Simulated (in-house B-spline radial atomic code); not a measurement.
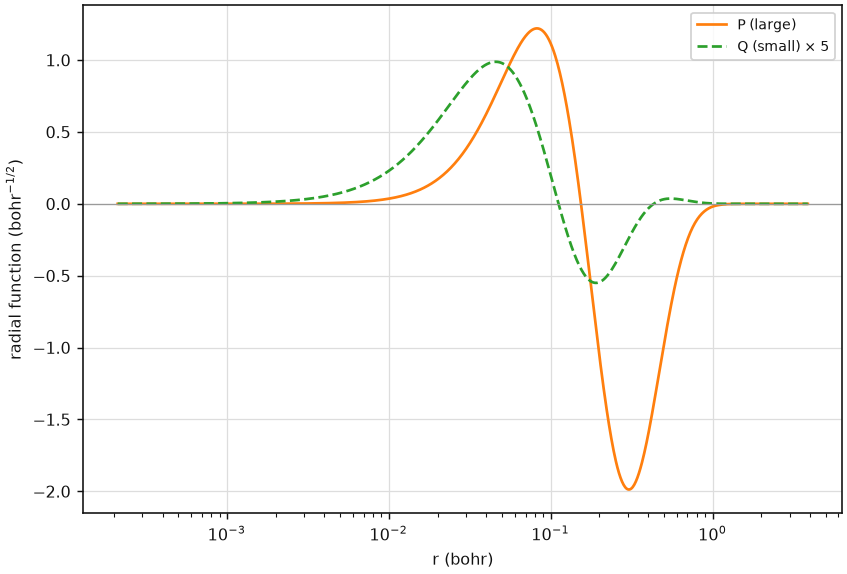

The americium ion Am³⁵⁺ in the configuration [Kr] 4d9 4f14 6f1 (4d3/2: 3, 4d5/2: 6, 6f5/2: 1). Theory: Dirac-Hartree-Fock, average of configuration, Fermi nucleus, basis-set limit (computed with an in-house B-spline radial code).

The plot shows the large and small radial components of the 4d3/2 spinor.

Q: Describe it and give its main numbers.

Answer: The spinor has κ = 2: the large component has l = 2 and 1 radial node (r = 0.154 bohr), the small one has l = 1. The small component carries 0.34 % of the norm; ⟨r⟩ = 0.324 bohr and the eigenvalue is −1988 eV.

Timing: the calculation behind this took 0.76 s on one thread (processor not recorded).
